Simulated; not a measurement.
# Bridging oxygens in 80SiO₂–10CaO–10Al₂O₃ (mol %) glass

An 80SiO₂–10CaO–10Al₂O₃ (mol %) glass at 2.40 g/cm³. 62 atoms were melted at 4000 K with the pair potential of Pedone and co-workers (2006) and cooled to 300 K at 800 K/ps. After that cell and atoms were relaxed with PBE.

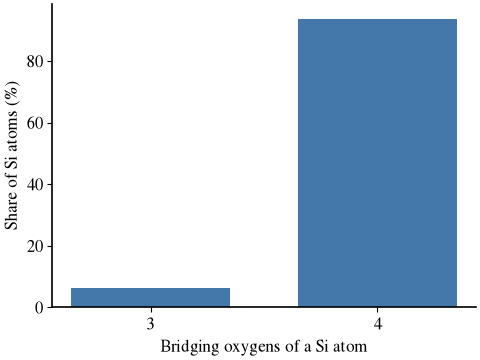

All 16 Si atoms have four oxygen neighbours. Bonds to Ca aren't counted here. An oxygen bridges where it is bound to two or more Si or Al atoms: 39 of the 40 oxygens do, 1 hangs on one such atom. On average a Si atom has 3.94 bridging oxygens. Of the 40 pairs of neighbouring units (each a Si or Al atom with its oxygens), 39 share a corner and 1 an edge.

Values given without a source come from calculations.

The run (cell relaxation, PBE, CaAl2Si8O20, 62 atoms, k-mesh 1×1×1, cutoff 420 eV) took 64 s on 8 threads of Intel Xeon at 2.70GHz, shared host.
